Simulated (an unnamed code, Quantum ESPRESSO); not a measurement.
# Li(110), 4 layers, one monolayer of Na on longbridge sites against a metal electrode, part 2 of 5

Wanted: the capacitance of Li(110), 4 layers, one monolayer of Na on longbridge sites by the effective screening medium.

Quantum ESPRESSO 7.5; plane-wave DFT, PBE, GBRV ultrasoft pseudopotentials; geometry by the unnamed code with PAW datasets.

So far. Step 2 (Relaxation with the unnamed code): The relaxation lowers the energy by 12 meV an atom. Held were the atoms numbered 1 and 2; the forces quoted are those on the free ones.

### 3. Self-consistent run: charge -0.0258 e

ESM with bc3 puts vacuum below and a metal electrode at the cell's upper end, z = c/2, which holds the counter charge and sets the zero of potential. tot_charge counts missing electrons, so a negative value adds electrons. The energies and forces that the log prints for charged cells are not used here.

Level of this step: plane-wave DFT, PBE, GBRV ultrasoft pseudopotentials (Quantum ESPRESSO 7.5).

q0.in reads:

```
&control
  prefix = 'q0'
  outdir = './out'
  pseudo_dir = './pseudo'
  calculation = 'scf'
  tprnfor = .true.
/
&system
  ibrav = 0
  nat = 5
  ntyp = 2
  ecutwfc = 40
  ecutrho = 200
  occupations = 'smearing'
  smearing = 'mv'
  degauss = 0.02
  assume_isolated = 'esm'
  esm_bc = 'bc3'
  tot_charge = -0.0258
/
&electrons
  conv_thr = 1e-08
  mixing_beta = 0.4
  electron_maxstep = 120
  mixing_mode = 'local-TF'
/
ATOMIC_SPECIES
  Li  6.9400  li_pbe_v1.4.uspp.F.UPF
  Na  22.9898  na_pbe_v1.5.uspp.F.UPF
CELL_PARAMETERS angstrom
  2.46780266630000 -1.74500000000000 0.00000000000000
  2.46780266630000 1.74500000000000 0.00000000000000
  0.00000000000000 0.00000000000000 25.40340799900000
ATOMIC_POSITIONS crystal
  Li  0.000000000000 0.000000000000 -0.086635400852
  Li  0.500000000000 0.500000000000 0.010509150248
  Li  0.000000000000 0.000000000000 0.105141021957
  Li  0.500000000000 0.500000000000 0.199112842026
  Na  0.000000000000 0.000000000000 0.308408794414
K_POINTS automatic
  8 8 1 0 0 0
```

On the command line:

```bash
OMP_NUM_THREADS=1 mpirun -n 2 pw.x -nk 2 -in q0.in > q0.out
```

Log:

```text
Program PWSCF v.7.5 starts
[citation notice left out]

     Parallel version (MPI & OpenMP), running on       2 processor cores
     Number of MPI processes:                 2
     Threads/MPI process:                     1

     MPI processes distributed on     1 nodes
[...]
Current dimensions of program PWSCF are:
     Max number of different atomic species (ntypx) = 10
     Max number of k-points (npk) =  40000
     Max angular momentum in pseudopotentials (lmaxx) =  4
     Message from routine setup:
     using ibrav=0 with symmetry is DISCOURAGED, use correct ibrav instead

     K-points division:     npool     =       2
     Subspace diagonalization in iterative solution of the eigenvalue problem:
     a serial algorithm will be used

     G-vector sticks info
     --------------------
     sticks:   dense  smooth     PW     G-vecs:    dense   smooth      PW
     Sum         483     395    129                70439    50515    9253

     Using Slab Decomposition

     bravais-lattice index     =            0
     lattice parameter (alat)  =       5.7116  a.u.
     unit-cell volume          =    1476.4694 (a.u.)^3
     number of atoms/cell      =            5
     number of atomic types    =            2
     number of electrons       =        21.03
     number of Kohn-Sham states=           15
     kinetic-energy cutoff     =      40.0000  Ry
     charge density cutoff     =     200.0000  Ry
     scf convergence threshold =      1.0E-08
     mixing beta               =       0.4000
     number of iterations used =            8  local-TF  mixing
     Exchange-correlation=  SLA  PW   PBX  PBC
                           (   1   4   3   4   0   0   0)

     Effective Screening Medium Method
     =================================
     Boundary Conditions: Vacuum-Slab-Metal
     total charge in unit cell        =  -0.0258
     grid points for fit at edges     =        4

     celldm(1)=   5.711562  celldm(2)=   0.000000  celldm(3)=   0.000000
     celldm(4)=   0.000000  celldm(5)=   0.000000  celldm(6)=   0.000000

     crystal axes: (cart. coord. in units of alat)
               a(1) = (   0.816497  -0.577350   0.000000 )
               a(2) = (   0.816497   0.577350   0.000000 )
               a(3) = (   0.000000   0.000000   8.404965 )

     reciprocal axes: (cart. coord. in units 2 pi/alat)
               b(1) = (  0.612372 -0.866025  0.000000 )
               b(2) = (  0.612372  0.866025 -0.000000 )
               b(3) = ( -0.000000  0.000000  0.118977 )

     PseudoPot. # 1 for Li read from file:
     ./pseudo/li_pbe_v1.4.uspp.F.UPF
     Pseudo is Ultrasoft, Zval =  3.0
     Generated by new atomic code, or converted to UPF format
     Using radial grid of  751 points,  5 beta functions with:
                l(1) =   0
                l(2) =   0
                l(3) =   0
                l(4) =   1
                l(5) =   1
     Q(r) pseudized with 10 coefficients,  rinner =    1.150   1.150   1.150

     PseudoPot. # 2 for Na read from file:
     ./pseudo/na_pbe_v1.5.uspp.F.UPF
     Pseudo is Ultrasoft, Zval =  9.0
     Generated by new atomic code, or converted to UPF format
     Using radial grid of  819 points,  5 beta functions with:
                l(1) =   0
                l(2) =   0
                l(3) =   1
                l(4) =   1
                l(5) =   2
     Q(r) pseudized with  8 coefficients,  rinner =    1.250   1.250   1.250
                                                       1.250   1.250

     atomic species   valence    mass     pseudopotential
     Li                3.00     6.94000     Li( 1.00)
     Na                9.00    22.98980     Na( 1.00)

      4 Sym. Ops. (no inversion) found

   Cartesian axes

     site n.     atom                  positions (alat units)
         1        Li     tau(   1) = (   0.0000000   0.0000000  -0.7281675  )
         2        Li     tau(   2) = (   0.8164966   0.0000000   0.0883290  )
         3        Li     tau(   3) = (   0.0000000   0.0000000   0.8837066  )
         4        Li     tau(   4) = (   0.8164966   0.0000000   1.6735365  )
         5        Na     tau(   5) = (   0.0000000   0.0000000   2.5921652  )

     number of k points=    21  Marzari-Vanderbilt smearing, width (Ry)=  0.0200
                       cart. coord. in units 2pi/alat
        k(    1) = (   0.0000000   0.0000000   0.0000000), wk =   0.0312500
        k(    2) = (   0.0765466   0.1082532   0.0000000), wk =   0.1250000
        k(    3) = (   0.1530931   0.2165064   0.0000000), wk =   0.1250000
        k(    4) = (   0.2296397   0.3247595   0.0000000), wk =   0.1250000
        k(    5) = (  -0.3061862  -0.4330127   0.0000000), wk =   0.0625000
        k(    6) = (   0.1530931   0.0000000   0.0000000), wk =   0.0625000
        k(    7) = (   0.2296397   0.1082532   0.0000000), wk =   0.1250000
        k(    8) = (   0.3061862   0.2165064   0.0000000), wk =   0.1250000
        k(    9) = (  -0.2296397  -0.5412659   0.0000000), wk =   0.1250000
        k(   10) = (  -0.1530931  -0.4330127   0.0000000), wk =   0.1250000
[...]
k(   21) = (  -0.6123724   0.0000000   0.0000000), wk =   0.0312500

     Dense  grid:    70439 G-vectors     FFT dimensions: (  25,  25, 225)

     Smooth grid:    50515 G-vectors     FFT dimensions: (  24,  24, 200)

     Initial potential from superposition of free atoms

     starting charge      19.1907, renormalised to      21.0258

     negative rho (up, down):  2.573E-04 0.000E+00
     Starting wfcs are   25 randomized atomic wfcs

     Self-consistent Calculation

     iteration #  1     ecut=    40.00 Ry     beta= 0.40
     Davidson diagonalization with overlap
     c_bands:  5 eigenvalues not converged
     c_bands:  5 eigenvalues not converged
     c_bands:  3 eigenvalues not converged
     c_bands:  5 eigenvalues not converged
     c_bands:  2 eigenvalues not converged
     c_bands:  4 eigenvalues not converged
     ethr =  1.00E-02,  avg # of iterations = 24.7

     negative rho (up, down):  3.523E-01 0.000E+00

     total energy              =    -140.48347992 Ry
     estimated scf accuracy    <     569.60928521 Ry

     iteration #  2     ecut=    40.00 Ry     beta= 0.40
[...]
c_bands:  3 eigenvalues not converged
     c_bands:  3 eigenvalues not converged
[...]
estimated scf accuracy    <      16.63325624 Ry

     iteration #  6     ecut=    40.00 Ry     beta= 0.40
[...]
negative rho (up, down):  2.249E-01 0.000E+00

[...]
total energy              =    -152.46370071 Ry
     estimated scf accuracy    <       6.74577088 Ry

     iteration #  7     ecut=    40.00 Ry     beta= 0.40
[...]
c_bands:  2 eigenvalues not converged
     c_bands:  2 eigenvalues not converged
     c_bands:  2 eigenvalues not converged
     c_bands:  2 eigenvalues not converged
     c_bands:  1 eigenvalues not converged
[...]
negative rho (up, down):  1.718E-01 0.000E+00

[...]
total energy              =    -153.87912527 Ry
     estimated scf accuracy    <       3.12418416 Ry

     iteration #  8     ecut=    40.00 Ry     beta= 0.40
[...]
negative rho (up, down):  9.645E-02 0.000E+00

[...]
total energy              =    -154.30345002 Ry
     estimated scf accuracy    <       1.89408842 Ry

     iteration #  9     ecut=    40.00 Ry     beta= 0.40
[...]
negative rho (up, down):  2.818E-01 0.000E+00

[...]
total energy              =    -154.55960637 Ry
     estimated scf accuracy    <       5.22435294 Ry

     iteration # 10     ecut=    40.00 Ry     beta= 0.40
[...]
negative rho (up, down):  2.444E-01 0.000E+00

[...]
total energy              =    -154.09679146 Ry
     estimated scf accuracy    <       3.17818736 Ry

     iteration # 11     ecut=    40.00 Ry     beta= 0.40
[...]
negative rho (up, down):  2.174E-01 0.000E+00

[...]
total energy              =    -154.13720507 Ry
     estimated scf accuracy    <       1.24155219 Ry

     iteration # 12     ecut=    40.00 Ry     beta= 0.40
[...]
negative rho (up, down):  3.305E-01 0.000E+00

[...]
total energy              =    -153.73349364 Ry
     estimated scf accuracy    <       1.29639893 Ry

[... 30 further iterations ...]
     iteration # 43     ecut=    40.00 Ry     beta= 0.40
[...]
negative rho (up, down):  4.633E-05 0.000E+00

[...]
total energy              =    -153.20941277 Ry
     estimated scf accuracy    <       0.00002860 Ry

     iteration # 44     ecut=    40.00 Ry     beta= 0.40
[...]
c_bands:  1 eigenvalues not converged
[...]
negative rho (up, down):  1.968E-05 0.000E+00

[...]
total energy              =    -153.21013344 Ry
     estimated scf accuracy    <       0.00000960 Ry

     iteration # 45     ecut=    40.00 Ry     beta= 0.40
[...]
negative rho (up, down):  3.648E-05 0.000E+00

[...]
total energy              =    -153.20974489 Ry
     estimated scf accuracy    <       0.00001559 Ry

     iteration # 46     ecut=    40.00 Ry     beta= 0.40
[...]
negative rho (up, down):  5.184E-05 0.000E+00

[...]
total energy              =    -153.20839189 Ry
     estimated scf accuracy    <       0.00000548 Ry

     iteration # 47     ecut=    40.00 Ry     beta= 0.40
[...]
negative rho (up, down):  2.777E-06 0.000E+00

[...]
total energy              =    -153.20781708 Ry
     estimated scf accuracy    <       0.00001255 Ry

     iteration # 48     ecut=    40.00 Ry     beta= 0.40
[...]
negative rho (up, down):  3.994E-06 0.000E+00

[...]
total energy              =    -153.20794174 Ry
     estimated scf accuracy    <       0.00000023 Ry

     iteration # 49     ecut=    40.00 Ry     beta= 0.40
[...]
c_bands:  4 eigenvalues not converged
     c_bands:  1 eigenvalues not converged
     c_bands:  4 eigenvalues not converged
     c_bands:  1 eigenvalues not converged
     c_bands:  4 eigenvalues not converged
     c_bands:  1 eigenvalues not converged
     c_bands:  1 eigenvalues not converged
     c_bands:  1 eigenvalues not converged
[...]
negative rho (up, down):  5.188E-06 0.000E+00

[...]
total energy              =    -153.20799758 Ry
     estimated scf accuracy    <       0.00000051 Ry

     iteration # 50     ecut=    40.00 Ry     beta= 0.40
[...]
negative rho (up, down):  4.152E-06 0.000E+00

[...]
total energy              =    -153.20804345 Ry
     estimated scf accuracy    <       0.00000031 Ry

     iteration # 51     ecut=    40.00 Ry     beta= 0.40
[...]
negative rho (up, down):  1.998E-06 0.000E+00

[...]
total energy              =    -153.20815417 Ry
     estimated scf accuracy    <       0.00000003 Ry

     iteration # 52     ecut=    40.00 Ry     beta= 0.40
[...]
negative rho (up, down):  1.697E-06 0.000E+00

[...]
End of self-consistent calculation

          k = 0.0000 0.0000 0.0000 (  6323 PWs)   bands (ev):

   -54.8917 -48.8618 -48.5194 -48.4166 -48.3245 -26.8046 -26.7619 -26.7488
    -5.3213  -4.9812  -4.2911  -3.2746  -2.2160  -1.6038   0.2476

          k = 0.0765 0.1083 0.0000 (  6333 PWs)   bands (ev):

   -54.8899 -48.8607 -48.5182 -48.4154 -48.3234 -26.8015 -26.7797 -26.7547
    -5.0821  -4.7391  -4.0518  -3.0394  -1.9646  -1.3240   0.5149

          k = 0.1531 0.2165 0.0000 (  6312 PWs)   bands (ev):

   -54.8856 -48.8579 -48.5153 -48.4125 -48.3207 -26.8335 -26.7942 -26.7578
    -4.3878  -4.0177  -3.3362  -2.3497  -1.2405  -0.4906   1.2278

          k = 0.2296 0.3248 0.0000 (  6293 PWs)   bands (ev):

   -54.8813 -48.8551 -48.5125 -48.4096 -48.3180 -26.8878 -26.7868 -26.7599
    -3.2759  -2.8736  -2.2047  -1.3497  -0.4990   0.7390   1.1431

          k =-0.3062-0.4330 0.0000 (  6286 PWs)   bands (ev):

   -54.8795 -48.8539 -48.5113 -48.4084 -48.3169 -26.9102 -26.7837 -26.7607
    -1.8547  -1.7903  -1.7014  -1.5408  -0.7826   0.8580   1.3988

          k = 0.1531 0.0000 0.0000 (  6309 PWs)   bands (ev):

   -54.8886 -48.8599 -48.5174 -48.4146 -48.3226 -26.7997 -26.7754 -26.7724
    -5.0031  -4.6564  -3.9676  -2.9542  -1.8751  -1.2306   0.6097

[...]
the Fermi energy is    -1.8217 ev

!    total energy              =    -153.20818290 Ry
     estimated scf accuracy    <          7.5E-09 Ry
     smearing contrib. (-TS)   =      -0.00007483 Ry
     internal energy E=F+TS    =    -153.20810807 Ry

     The total energy is F=E-TS. E is the sum of the following terms:
     one-electron contribution =   -4469.94460060 Ry
     hartree contribution      =    2228.14411334 Ry
     xc contribution           =     -27.81067666 Ry
     ewald contribution        =    2116.40305584 Ry

     convergence has been achieved in  52 iterations

     Forces acting on atoms (cartesian axes, Ry/au):

     atom    1 type  1   force =     0.00000000    0.00000000    0.00363082
     atom    2 type  1   force =     0.00000000    0.00000000   -0.00367919
     atom    3 type  1   force =     0.00000000    0.00000000   -0.00009077
     atom    4 type  1   force =     0.00000000    0.00000000    0.00002426
     atom    5 type  2   force =     0.00000000    0.00000000    0.00022677

     Total force =     0.005175     Total SCF correction =     0.000311

[...]
=------------------------------------------------------------------------------=
   JOB DONE.
=------------------------------------------------------------------------------=
[...]
```

Numbers from this step:

| Property | Result |
| --- | --- |
| Fermi energy | -1.822 eV |
| slope of the potential below | -0.01108 eV/Å |
| vacuum line at the lower end of the cell, over the Fermi level | 3.354 eV |
| slope of the potential above | -0.5131 eV/Å |
| vacuum line at the upper end of the cell, over the Fermi level | 1.829 eV |

The potential energy, planar mean oscillates, so the rows of the table below give means over windows of 2.49 Å about each position, cut where the curve ends. Its maxima inside the range that stand out by 2 % of the span (Å: eV): -1.0: 1.85, 1.5: 1.76, 3.8: 1.73, 6.3: 1.77, 7.8: 33.2, 10.4: 2.75. Its minima: -2.3: -2.73, 0.2: -2.41, 2.7: -2.31, 5.1: -2.46, 7.0: -0.124, 8.6: -0.661.

Electrostatic potential energy of an electron; zero at the Fermi level. Potential energy, planar mean against z; means over each step:

| z (Å) | potential energy, planar mean (eV) |
| --- | --- |
| -11.41 | 3.35 |
| -8.92 | 3.32 |
| -6.43 | 3.28 |
| -3.94 | 2.13 |
| -1.45 | -0.294 |
| 1.04 | -0.245 |
| 3.54 | -0.268 |
| 6.02 | 0.133 |
| 8.52 | 11.1 |
| 11.01 | 2.52 |

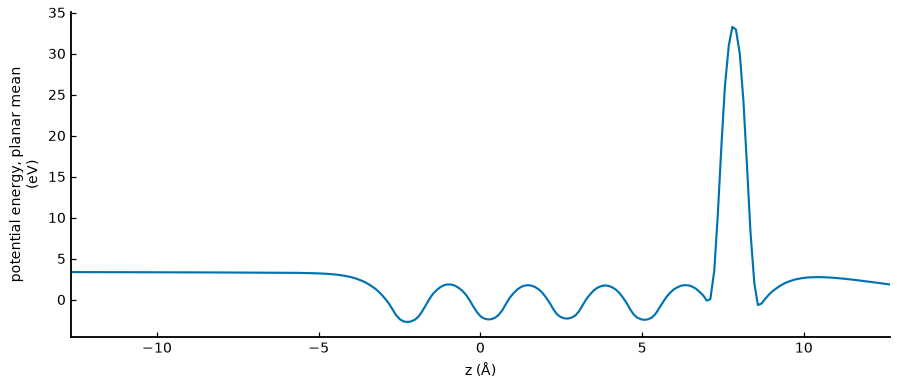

Potential energy, planar mean against z.

The run needed 52 iterations to bring the estimated error under 1e-08 Ry.

Inside the slab this potential holds the local part of the pseudopotentials, which can be repulsive at the nuclei; only its value in the vacuum has a meaning of its own.

Gauss's law asks for a slope of 180.95 q/A = -0.542 eV/Å in the gap; the run gives -0.513.

### 4. SCF with pw.x: charge -0.0129 e

The charge is stepped; where the run before has converged, its density is the start.

q1.in is the input of step 3 with these lines changed:

```diff
@@ -1,3 +1,3 @@
 &control
-  prefix = 'q0'
+  prefix = 'q1'
   outdir = './out'
@@ -18,3 +18,3 @@
   esm_bc = 'bc3'
-  tot_charge = -0.0258
+  tot_charge = -0.0129
 /
@@ -25,2 +25,3 @@
   mixing_mode = 'local-TF'
+  startingpot = 'file'
 /
```

On the command line:

```bash
cp -r out/q0.save out/q1.save
OMP_NUM_THREADS=1 mpirun -n 2 pw.x -nk 2 -in q1.in > q1.out
```

Log:

```text
[banner, memory and clock lines left out]
Program PWSCF v.7.5 starts
[...]
Message from routine setup:
[...]
number of electrons       =        21.01
     number of Kohn-Sham states=           15
     kinetic-energy cutoff     =      40.0000  Ry
     charge density cutoff     =     200.0000  Ry
[...]
number of k points=    21  Marzari-Vanderbilt smearing, width (Ry)=  0.0200
[...]
Dense  grid:    70439 G-vectors     FFT dimensions: (  25,  25, 225)
[...]
The initial density is read from file :
[...]
negative rho (up, down):  1.696E-06 0.000E+00
     Starting wfcs are   25 randomized atomic wfcs
[...]
negative rho (up, down):  1.402E-04 0.000E+00
[...]
estimated scf accuracy    <       0.51286867 Ry
[...]
negative rho (up, down):  9.339E-06 0.000E+00
[...]
estimated scf accuracy    <       0.06609773 Ry
[...]
estimated scf accuracy    <       0.02612731 Ry
[...]
estimated scf accuracy    <       0.00390648 Ry
[...]
estimated scf accuracy    <       0.00197297 Ry
[...]
estimated scf accuracy    <       0.00367312 Ry
[...]
estimated scf accuracy    <       0.00247507 Ry
[...]
estimated scf accuracy    <       0.00175375 Ry
[...]
estimated scf accuracy    <       0.00043571 Ry
[...]
estimated scf accuracy    <       0.00023616 Ry
[...]
estimated scf accuracy    <       0.00018405 Ry
[...]
negative rho (up, down):  2.045E-05 0.000E+00
[...]
estimated scf accuracy    <       0.00001178 Ry
[...]
negative rho (up, down):  2.525E-05 0.000E+00
[...]
estimated scf accuracy    <       0.00000183 Ry
[...]
negative rho (up, down):  1.469E-05 0.000E+00
[...]
estimated scf accuracy    <       0.00000101 Ry
[...]
negative rho (up, down):  1.732E-06 0.000E+00
[...]
estimated scf accuracy    <       0.00000152 Ry
[...]
negative rho (up, down):  5.320E-07 0.000E+00
[...]
estimated scf accuracy    <       0.00000174 Ry
[...]
negative rho (up, down):  6.616E-07 0.000E+00
[...]
estimated scf accuracy    <       0.00000205 Ry
[...]
negative rho (up, down):  1.391E-06 0.000E+00
[...]
estimated scf accuracy    <       0.00000132 Ry
[...]
negative rho (up, down):  2.333E-06 0.000E+00
[...]
estimated scf accuracy    <       0.00000002 Ry
[...]
negative rho (up, down):  2.047E-06 0.000E+00
[...]
estimated scf accuracy    <       0.00000003 Ry
[...]
negative rho (up, down):  2.041E-06 0.000E+00
[...]
estimated scf accuracy    <       0.00000001 Ry
[...]
negative rho (up, down):  2.041E-06 0.000E+00
[...]
estimated scf accuracy    <       0.00000001 Ry
[...]
negative rho (up, down):  2.187E-06 0.000E+00
[...]
estimated scf accuracy    <       0.00000001 Ry
[...]
negative rho (up, down):  2.017E-06 0.000E+00
[...]
estimated scf accuracy    <       0.00000002 Ry
[...]
negative rho (up, down):  2.071E-06 0.000E+00
[...]
estimated scf accuracy    <       0.00000001 Ry
[...]
negative rho (up, down):  2.313E-06 0.000E+00
[...]
the Fermi energy is    -2.4264 ev
!    total energy              =    -153.20112982 Ry
     estimated scf accuracy    <          8.8E-09 Ry
     smearing contrib. (-TS)   =      -0.00014510 Ry
     internal energy E=F+TS    =    -153.20098472 Ry
[...]
one-electron contribution =   -4468.99479494 Ry
     hartree contribution      =    2227.19846318 Ry
     xc contribution           =     -27.80770880 Ry
     ewald contribution        =    2116.40305584 Ry
     convergence has been achieved in  26 iterations
[...]
Total force =     0.005169     Total SCF correction =     0.000177
[...]
```

Read from the output:

```
Fermi energy                                                   : -2.426 eV
slope of the potential below                                   : -0.007254 eV/Å
vacuum line at the lower end of the cell, over the Fermi level : 3.327 eV
slope of the potential above                                   : -0.2514 eV/Å
vacuum line at the upper end of the cell, over the Fermi level : 2.432 eV
```

The electrode's potential over the Fermi level goes from 1.829 to 2.432 eV, the far face's from 3.354 to 3.327 eV.

(Continued in part 3 of 5.)

[Logs are printed without paths, hosts, clocks, repeated set-up lines and the standing remarks that a program may print on its own settings, such as how far it seeks lower states.]

[Hosts, paths, dates, database ids (printed as entryN), source tags and the programs' standing remarks are cut or masked in the printed files.]

[Maps of the electrostatic potential energy from the unnamed code leave out the sawtooth potential of an applied field or a dipole correction, so their vacuum need not be flat; planar profiles and work functions include it.]
